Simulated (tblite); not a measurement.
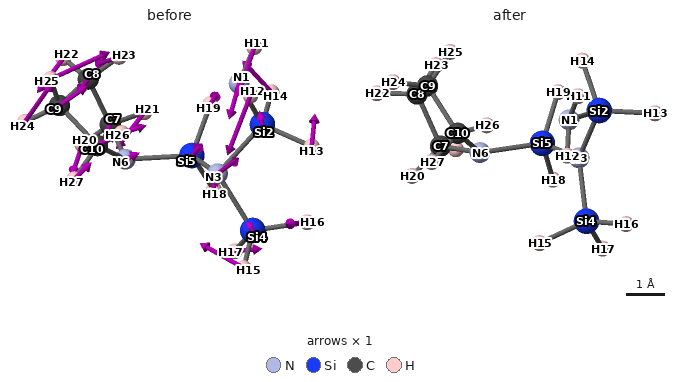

The structure of C₄H₁₇N₃Si₃ before (left) and after (right) a relaxation, at one scale. The purple arrows give the displacements, at their true length.

A ball-and-stick model, seen from a free direction.

Theory: GFN2-xTB geometry optimisation, gas phase in tblite 0.8.0. 

Question: What changed between the two?

Answer: The atom that moves furthest after the best rigid fit is H25 (1.82 Å). By element the largest moves are H 1.82 Å, N 1.02 Å, C 0.91 Å, Si 0.65 Å. Near-neighbour distances that change, for instance: N1–Si2 1.791 → 1.728 Å, Si2–N3 1.803 → 1.739 Å, N3–Si4 1.782 → 1.733 Å, Si5–N6 1.762 → 1.716 Å. Bond angles that change, for instance: Si2–N3–Si5 105.1° → 120.9°, Si2–N3–Si4 107.2° → 120.6°, Si5–N6–C7 107.4° → 120.8°. Among other motions, torsion angles change about C9–C10 by about 55°, C8–C9 by about 40°, N1–Si2 by about 40°. Over 247 geometry steps the energy falls by 42.1 kcal/mol. The run took 16 s on 1 thread of Intel(R) Xeon(R) Processor @ 2.50GHz, with other jobs on the host.
